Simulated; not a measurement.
**Run report: AlN$_{2}$H$_{5}$ClF, molecular dynamics (part 1 of 3)**

The run: molecular dynamics of AlN$_{2}$H$_{5}$ClF. Method and program: RHF/6-31G*.

It belongs to a series of runs on one base structure; here: dynamics from the highest image of the converged band. Figures and captions count atoms from 1; the log counts them from 0 in places.

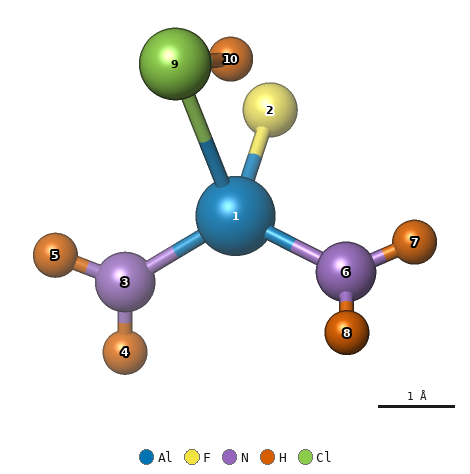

The structure as given in the input (ball-and-stick view, seen at a tilt; atoms are numbered from 1 in the order of the input). Sticks mark near contacts. Bond lengths as drawn: Al–Cl 2.47 Å, Al–F 1.79 Å, Al–N 1.77 Å, Cl–H 1.51 Å and H–N 1.00 Å.

Input:
```yaml
crystal:
  periodic: [false, false, false]
  atoms:
    - { symbol: Al, position_ang: [0.010417, 0.295393, -0.128075] }
    - { symbol: F, position_ang: [-0.131913, 0.083763, 1.641519] }
    - { symbol: "N", position_ang: [1.587331, 0.054235, -0.883902] }
    - { symbol: H, position_ang: [1.78819, -0.694618, -1.512606] }
    - { symbol: H, position_ang: [2.400659, 0.611094, -0.733014] }
    - { symbol: "N", position_ang: [-1.533454, -0.137238, -0.866444] }
    - { symbol: H, position_ang: [-2.378187, -0.315698, -0.366048] }
    - { symbol: H, position_ang: [-1.712709, -0.105081, -1.847619] }
    - { symbol: Cl, position_ang: [0.159305, 2.530923, 0.911204] }
    - { symbol: H, position_ang: [-0.019437, 1.277527, 1.725182] }
basis:
  gaussian: { orbitals: "6-31G*" }
hamiltonian:
  xc: hf
md:
  timestep: 0.5
  n_steps: 200
  ensemble: nve
  temperature: 300.0
  initial_velocities: maxwell_boltzmann
  seed: 7171
```

Hardware: 1 thread of Intel Xeon (Sapphire Rapids), 32 GiB of memory available, shared host.

Command:
```bash
dft run input.yaml --threads 1 --pin off --max-ram 2048MiB --backend cpu --events-out ev --progress --plain --runs-dir out
```

The program's output:
```
Engine: dft, x86_64-unknown-linux-gnu
Functional definition: HF
  exchange = exact_x
  correlation = 0
978 factors; integrals over basis functions are off by at most 7.1e-4 eV
mean field evaluation 1: about -24832.9422 eV, gradient 4.7e1 eV
mean field evaluation 2: about -24832.9904 eV, gradient 4.7e1 eV
mean field evaluation 4: about -24837.2857 eV, gradient 2.7e0 eV
mean field evaluation 8: about -24837.3167 eV, gradient 2.0e-1 eV
mean field -24837.31688270 eV, -912.7545601013 hartree, gradient 3.2e-5 eV, S^2 0.000000; 0 other end points of the search recorded, 0 dependent functions left out
the calculation of the forces begins
reference -24837.31688270 eV, -912.7545601013 hartree; 29, 29 occupied and 64, 64 virtual orbitals, 978 factors
md step     0: t =     0.00 fs  T =   300.0 K  F+E_penalty+E_count = -24837.31688270 eV  E_kin = 0.310224 eV  conserved = -24837.00665871 eV  (33 SCF iters)
these checks for a lower state are left out or cut short: starts, cluster_reference, orbital_swaps, neighbouring_geometries, increment
978 factors; integrals over basis functions are off by at most 7.2e-4 eV
mean field evaluation 16: about -24837.3095 eV, gradient 2.2e-4 eV
mean field -24837.30952678 eV, -912.7542897762 hartree, gradient 2.1e-5 eV, S^2 0.000000; 0 other end points of the search recorded, 0 dependent functions left out
the calculation of the forces begins
reference -24837.30952678 eV, -912.7542897762 hartree; 29, 29 occupied and 64, 64 virtual orbitals, 978 factors
md step     1: t =     0.50 fs  T =   293.0 K  F+E_penalty+E_count = -24837.30952678 eV  E_kin = 0.303036 eV  conserved = -24837.00649047 eV  (34 SCF iters)
[... from here on the SCF iterations and repeated set-up lines of each step are left out, up to the last step ...]
md step     2: t =     1.00 fs  T =   273.9 K  F+E_penalty+E_count = -24837.28921465 eV  E_kin = 0.283234 eV  conserved = -24837.00598098 eV  (34 SCF iters)
md step     3: t =     1.50 fs  T =   250.0 K  F+E_penalty+E_count = -24837.26392605 eV  E_kin = 0.258537 eV  conserved = -24837.00538911 eV  (34 SCF iters)
md step     4: t =     2.00 fs  T =   230.0 K  F+E_penalty+E_count = -24837.24287245 eV  E_kin = 0.237858 eV  conserved = -24837.00501421 eV  (34 SCF iters)
md step     5: t =     2.50 fs  T =   219.4 K  F+E_penalty+E_count = -24837.23191166 eV  E_kin = 0.226886 eV  conserved = -24837.00502555 eV  (34 SCF iters)
md step     6: t =     3.00 fs  T =   218.1 K  F+E_penalty+E_count = -24837.23095071 eV  E_kin = 0.225580 eV  conserved = -24837.00537111 eV  (34 SCF iters)
md step     7: t =     3.50 fs  T =   221.3 K  F+E_penalty+E_count = -24837.23469441 eV  E_kin = 0.228858 eV  conserved = -24837.00583619 eV  (34 SCF iters)
md step     8: t =     4.00 fs  T =   222.2 K  F+E_penalty+E_count = -24837.23591869 eV  E_kin = 0.229737 eV  conserved = -24837.00618139 eV  (34 SCF iters)
md step     9: t =     4.50 fs  T =   215.6 K  F+E_penalty+E_count = -24837.22922449 eV  E_kin = 0.222979 eV  conserved = -24837.00624547 eV  (33 SCF iters)
md step    10: t =     5.00 fs  T =   200.8 K  F+E_penalty+E_count = -24837.21362512 eV  E_kin = 0.207640 eV  conserved = -24837.00598558 eV  (34 SCF iters)
md step    11: t =     5.50 fs  T =   181.5 K  F+E_penalty+E_count = -24837.19322775 eV  E_kin = 0.187736 eV  conserved = -24837.00549205 eV  (34 SCF iters)
md step    12: t =     6.00 fs  T =   165.1 K  F+E_penalty+E_count = -24837.17575452 eV  E_kin = 0.170772 eV  conserved = -24837.00498219 eV  (34 SCF iters)
md step    13: t =     6.50 fs  T =   159.0 K  F+E_penalty+E_count = -24837.16909456 eV  E_kin = 0.164368 eV  conserved = -24837.00472661 eV  (34 SCF iters)
md step    14: t =     7.00 fs  T =   166.6 K  F+E_penalty+E_count = -24837.17714290 eV  E_kin = 0.172249 eV  conserved = -24837.00489381 eV  (34 SCF iters)
md step    15: t =     7.50 fs  T =   185.5 K  F+E_penalty+E_count = -24837.19728061 eV  E_kin = 0.191862 eV  conserved = -24837.00541880 eV  (33 SCF iters)
md step    16: t =     8.00 fs  T =   208.3 K  F+E_penalty+E_count = -24837.22139974 eV  E_kin = 0.215374 eV  conserved = -24837.00602576 eV  (33 SCF iters)
md step    17: t =     8.50 fs  T =   226.0 K  F+E_penalty+E_count = -24837.24011281 eV  E_kin = 0.233714 eV  conserved = -24837.00639872 eV  (34 SCF iters)
md step    18: t =     9.00 fs  T =   233.3 K  F+E_penalty+E_count = -24837.24760619 eV  E_kin = 0.241239 eV  conserved = -24837.00636685 eV  (34 SCF iters)
md step    19: t =     9.50 fs  T =   230.5 K  F+E_penalty+E_count = -24837.24430980 eV  E_kin = 0.238315 eV  conserved = -24837.00599521 eV  (35 SCF iters)
md step    20: t =    10.00 fs  T =   222.8 K  F+E_penalty+E_count = -24837.23596672 eV  E_kin = 0.230422 eV  conserved = -24837.00554502 eV  (34 SCF iters)
md step    21: t =    10.50 fs  T =   217.0 K  F+E_penalty+E_count = -24837.22969170 eV  E_kin = 0.224367 eV  conserved = -24837.00532501 eV  (34 SCF iters)
md step    22: t =    11.00 fs  T =   216.4 K  F+E_penalty+E_count = -24837.22930983 eV  E_kin = 0.223806 eV  conserved = -24837.00550337 eV  (33 SCF iters)
md step    23: t =    11.50 fs  T =   219.3 K  F+E_penalty+E_count = -24837.23280506 eV  E_kin = 0.226801 eV  conserved = -24837.00600397 eV  (32 SCF iters)
md step    24: t =    12.00 fs  T =   219.4 K  F+E_penalty+E_count = -24837.23344319 eV  E_kin = 0.226893 eV  conserved = -24837.00655044 eV  (33 SCF iters)
md step    25: t =    12.50 fs  T =   210.0 K  F+E_penalty+E_count = -24837.22393551 eV  E_kin = 0.217130 eV  conserved = -24837.00680554 eV  (34 SCF iters)
md step    26: t =    13.00 fs  T =   188.6 K  F+E_penalty+E_count = -24837.20151376 eV  E_kin = 0.194982 eV  conserved = -24837.00653194 eV  (33 SCF iters)
md step    27: t =    13.50 fs  T =   160.1 K  F+E_penalty+E_count = -24837.17136297 eV  E_kin = 0.165608 eV  conserved = -24837.00575525 eV  (34 SCF iters)
md step    28: t =    14.00 fs  T =   136.5 K  F+E_penalty+E_count = -24837.14598491 eV  E_kin = 0.141142 eV  conserved = -24837.00484244 eV  (34 SCF iters)
md step    29: t =    14.50 fs  T =   130.8 K  F+E_penalty+E_count = -24837.13955699 eV  E_kin = 0.135228 eV  conserved = -24837.00432919 eV  (33 SCF iters)
md step    30: t =    15.00 fs  T =   150.3 K  F+E_penalty+E_count = -24837.15997956 eV  E_kin = 0.155441 eV  conserved = -24837.00453862 eV  (34 SCF iters)
md step    31: t =    15.50 fs  T =   192.2 K  F+E_penalty+E_count = -24837.20406017 eV  E_kin = 0.198702 eV  conserved = -24837.00535842 eV  (34 SCF iters)
md step    32: t =    16.00 fs  T =   244.3 K  F+E_penalty+E_count = -24837.25903761 eV  E_kin = 0.252650 eV  conserved = -24837.00638718 eV  (34 SCF iters)
md step    33: t =    16.50 fs  T =   291.4 K  F+E_penalty+E_count = -24837.30856850 eV  E_kin = 0.301357 eV  conserved = -24837.00721195 eV  (33 SCF iters)
md step    34: t =    17.00 fs  T =   320.7 K  F+E_penalty+E_count = -24837.33920334 eV  E_kin = 0.331640 eV  conserved = -24837.00756312 eV  (32 SCF iters)
md step    35: t =    17.50 fs  T =   326.3 K  F+E_penalty+E_count = -24837.34481508 eV  E_kin = 0.337459 eV  conserved = -24837.00735585 eV  (33 SCF iters)
md step    36: t =    18.00 fs  T =   310.8 K  F+E_penalty+E_count = -24837.32809643 eV  E_kin = 0.321399 eV  conserved = -24837.00669694 eV  (33 SCF iters)
md step    37: t =    18.50 fs  T =   283.4 K  F+E_penalty+E_count = -24837.29894608 eV  E_kin = 0.293090 eV  conserved = -24837.00585600 eV  (33 SCF iters)
md step    38: t =    19.00 fs  T =   256.4 K  F+E_penalty+E_count = -24837.27027797 eV  E_kin = 0.265120 eV  conserved = -24837.00515815 eV  (33 SCF iters)
md step    39: t =    19.50 fs  T =   240.0 K  F+E_penalty+E_count = -24837.25297502 eV  E_kin = 0.248152 eV  conserved = -24837.00482321 eV  (33 SCF iters)
md step    40: t =    20.00 fs  T =   239.4 K  F+E_penalty+E_count = -24837.25241753 eV  E_kin = 0.247547 eV  conserved = -24837.00487046 eV  (33 SCF iters)
md step    41: t =    20.50 fs  T =   254.2 K  F+E_penalty+E_count = -24837.26804576 eV  E_kin = 0.262881 eV  conserved = -24837.00516518 eV  (36 SCF iters)
md step    42: t =    21.00 fs  T =   280.2 K  F+E_penalty+E_count = -24837.29531641 eV  E_kin = 0.289762 eV  conserved = -24837.00555418 eV  (33 SCF iters)
md step    43: t =    21.50 fs  T =   311.5 K  F+E_penalty+E_count = -24837.32811155 eV  E_kin = 0.322152 eV  conserved = -24837.00595958 eV  (33 SCF iters)
md step    44: t =    22.00 fs  T =   342.1 K  F+E_penalty+E_count = -24837.36014939 eV  E_kin = 0.353764 eV  conserved = -24837.00638490 eV  (33 SCF iters)
md step    45: t =    22.50 fs  T =   365.9 K  F+E_penalty+E_count = -24837.38521832 eV  E_kin = 0.378360 eV  conserved = -24837.00685833 eV  (33 SCF iters)
md step    46: t =    23.00 fs  T =   376.9 K  F+E_penalty+E_count = -24837.39704901 eV  E_kin = 0.389717 eV  conserved = -24837.00733244 eV  (33 SCF iters)
md step    47: t =    23.50 fs  T =   370.2 K  F+E_penalty+E_count = -24837.39034261 eV  E_kin = 0.382793 eV  conserved = -24837.00754973 eV  (33 SCF iters)
md step    48: t =    24.00 fs  T =   345.9 K  F+E_penalty+E_count = -24837.36473790 eV  E_kin = 0.357692 eV  conserved = -24837.00704630 eV  (33 SCF iters)
md step    49: t =    24.50 fs  T =   314.7 K  F+E_penalty+E_count = -24837.33103310 eV  E_kin = 0.325382 eV  conserved = -24837.00565085 eV  (33 SCF iters)
md step    50: t =    25.00 fs  T =   297.7 K  F+E_penalty+E_count = -24837.31213057 eV  E_kin = 0.307876 eV  conserved = -24837.00425414 eV  (34 SCF iters)
md step    51: t =    25.50 fs  T =   314.0 K  F+E_penalty+E_count = -24837.32905989 eV  E_kin = 0.324695 eV  conserved = -24837.00436465 eV  (34 SCF iters)
md step    52: t =    26.00 fs  T =   361.5 K  F+E_penalty+E_count = -24837.37996520 eV  E_kin = 0.373822 eV  conserved = -24837.00614336 eV  (34 SCF iters)
md step    53: t =    26.50 fs  T =   416.2 K  F+E_penalty+E_count = -24837.43834087 eV  E_kin = 0.430375 eV  conserved = -24837.00796570 eV  (34 SCF iters)
md step    54: t =    27.00 fs  T =   452.0 K  F+E_penalty+E_count = -24837.47582756 eV  E_kin = 0.467362 eV  conserved = -24837.00846576 eV  (31 SCF iters)
md step    55: t =    27.50 fs  T =   459.0 K  F+E_penalty+E_count = -24837.48245202 eV  E_kin = 0.474688 eV  conserved = -24837.00776445 eV  (31 SCF iters)
md step    56: t =    28.00 fs  T =   444.5 K  F+E_penalty+E_count = -24837.46639257 eV  E_kin = 0.459674 eV  conserved = -24837.00671874 eV  (33 SCF iters)
md step    57: t =    28.50 fs  T =   421.8 K  F+E_penalty+E_count = -24837.44214975 eV  E_kin = 0.436215 eV  conserved = -24837.00593439 eV  (33 SCF iters)
md step    58: t =    29.00 fs  T =   402.0 K  F+E_penalty+E_count = -24837.42126806 eV  E_kin = 0.415738 eV  conserved = -24837.00553020 eV  (33 SCF iters)
md step    59: t =    29.50 fs  T =   391.2 K  F+E_penalty+E_count = -24837.40992633 eV  E_kin = 0.404550 eV  conserved = -24837.00537636 eV  (32 SCF iters)
md step    60: t =    30.00 fs  T =   391.8 K  F+E_penalty+E_count = -24837.41047939 eV  E_kin = 0.405140 eV  conserved = -24837.00533943 eV  (32 SCF iters)
md step    61: t =    30.50 fs  T =   404.2 K  F+E_penalty+E_count = -24837.42337200 eV  E_kin = 0.417995 eV  conserved = -24837.00537717 eV  (33 SCF iters)
md step    62: t =    31.00 fs  T =   427.7 K  F+E_penalty+E_count = -24837.44781420 eV  E_kin = 0.442266 eV  conserved = -24837.00554784 eV  (32 SCF iters)
md step    63: t =    31.50 fs  T =   459.3 K  F+E_penalty+E_count = -24837.48098679 eV  E_kin = 0.475000 eV  conserved = -24837.00598644 eV  (35 SCF iters)
md step    64: t =    32.00 fs  T =   492.6 K  F+E_penalty+E_count = -24837.51621847 eV  E_kin = 0.509414 eV  conserved = -24837.00680419 eV  (33 SCF iters)
md step    65: t =    32.50 fs  T =   516.4 K  F+E_penalty+E_count = -24837.54181914 eV  E_kin = 0.533977 eV  conserved = -24837.00784166 eV  (32 SCF iters)
md step    66: t =    33.00 fs  T =   518.1 K  F+E_penalty+E_count = -24837.54419477 eV  E_kin = 0.535784 eV  conserved = -24837.00841045 eV  (32 SCF iters)
md step    67: t =    33.50 fs  T =   493.9 K  F+E_penalty+E_count = -24837.51830888 eV  E_kin = 0.510733 eV  conserved = -24837.00757619 eV  (31 SCF iters)
md step    68: t =    34.00 fs  T =   459.1 K  F+E_penalty+E_count = -24837.48013759 eV  E_kin = 0.474725 eV  conserved = -24837.00541211 eV  (32 SCF iters)
md step    69: t =    34.50 fs  T =   444.4 K  F+E_penalty+E_count = -24837.46334177 eV  E_kin = 0.459493 eV  conserved = -24837.00384831 eV  (34 SCF iters)
md step    70: t =    35.00 fs  T =   470.3 K  F+E_penalty+E_count = -24837.49101556 eV  E_kin = 0.486345 eV  conserved = -24837.00467068 eV  (34 SCF iters)
md step    71: t =    35.50 fs  T =   526.3 K  F+E_penalty+E_count = -24837.55117634 eV  E_kin = 0.544241 eV  conserved = -24837.00693520 eV  (33 SCF iters)
md step    72: t =    36.00 fs  T =   581.3 K  F+E_penalty+E_count = -24837.60957859 eV  E_kin = 0.601158 eV  conserved = -24837.00842059 eV  (33 SCF iters)
md step    73: t =    36.50 fs  T =   612.0 K  F+E_penalty+E_count = -24837.64125209 eV  E_kin = 0.632866 eV  conserved = -24837.00838614 eV  (33 SCF iters)
md step    74: t =    37.00 fs  T =   614.8 K  F+E_penalty+E_count = -24837.64325195 eV  E_kin = 0.635738 eV  conserved = -24837.00751443 eV  (31 SCF iters)
md step    75: t =    37.50 fs  T =   599.5 K  F+E_penalty+E_count = -24837.62646657 eV  E_kin = 0.619896 eV  conserved = -24837.00657099 eV  (33 SCF iters)
md step    76: t =    38.00 fs  T =   578.8 K  F+E_penalty+E_count = -24837.60438642 eV  E_kin = 0.598523 eV  conserved = -24837.00586312 eV  (32 SCF iters)
md step    77: t =    38.50 fs  T =   563.2 K  F+E_penalty+E_count = -24837.58779140 eV  E_kin = 0.582392 eV  conserved = -24837.00539966 eV  (33 SCF iters)
md step    78: t =    39.00 fs  T =   559.8 K  F+E_penalty+E_count = -24837.58398426 eV  E_kin = 0.578849 eV  conserved = -24837.00513553 eV  (33 SCF iters)
md step    79: t =    39.50 fs  T =   572.5 K  F+E_penalty+E_count = -24837.59712749 eV  E_kin = 0.592030 eV  conserved = -24837.00509754 eV  (33 SCF iters)
md step    80: t =    40.00 fs  T =   601.8 K  F+E_penalty+E_count = -24837.62769798 eV  E_kin = 0.622277 eV  conserved = -24837.00542074 eV  (33 SCF iters)
md step    81: t =    40.50 fs  T =   642.4 K  F+E_penalty+E_count = -24837.67052725 eV  E_kin = 0.664241 eV  conserved = -24837.00628592 eV  (33 SCF iters)
md step    82: t =    41.00 fs  T =   681.6 K  F+E_penalty+E_count = -24837.71254942 eV  E_kin = 0.704870 eV  conserved = -24837.00767894 eV  (32 SCF iters)
md step    83: t =    41.50 fs  T =   701.1 K  F+E_penalty+E_count = -24837.73397238 eV  E_kin = 0.724972 eV  conserved = -24837.00900081 eV  (32 SCF iters)
md step    84: t =    42.00 fs  T =   685.8 K  F+E_penalty+E_count = -24837.71817091 eV  E_kin = 0.709183 eV  conserved = -24837.00898753 eV  (33 SCF iters)
md step    85: t =    42.50 fs  T =   641.2 K  F+E_penalty+E_count = -24837.66990737 eV  E_kin = 0.663092 eV  conserved = -24837.00681516 eV  (35 SCF iters)
md step    86: t =    43.00 fs  T =   600.1 K  F+E_penalty+E_count = -24837.62459402 eV  E_kin = 0.620581 eV  conserved = -24837.00401323 eV  (34 SCF iters)
md step    87: t =    43.50 fs  T =   599.9 K  F+E_penalty+E_count = -24837.62400347 eV  E_kin = 0.620341 eV  conserved = -24837.00366277 eV  (34 SCF iters)
md step    88: t =    44.00 fs  T =   645.2 K  F+E_penalty+E_count = -24837.67336335 eV  E_kin = 0.667224 eV  conserved = -24837.00613911 eV  (34 SCF iters)
md step    89: t =    44.50 fs  T =   703.6 K  F+E_penalty+E_count = -24837.73619306 eV  E_kin = 0.727583 eV  conserved = -24837.00861005 eV  (33 SCF iters)
```

The run behind this (10 atoms in its input) took 6.6 min of wall time on one thread of Intel Xeon Platinum 8488C (Sapphire Rapids). The machine was shared, so the time is rough. The program was a development build.
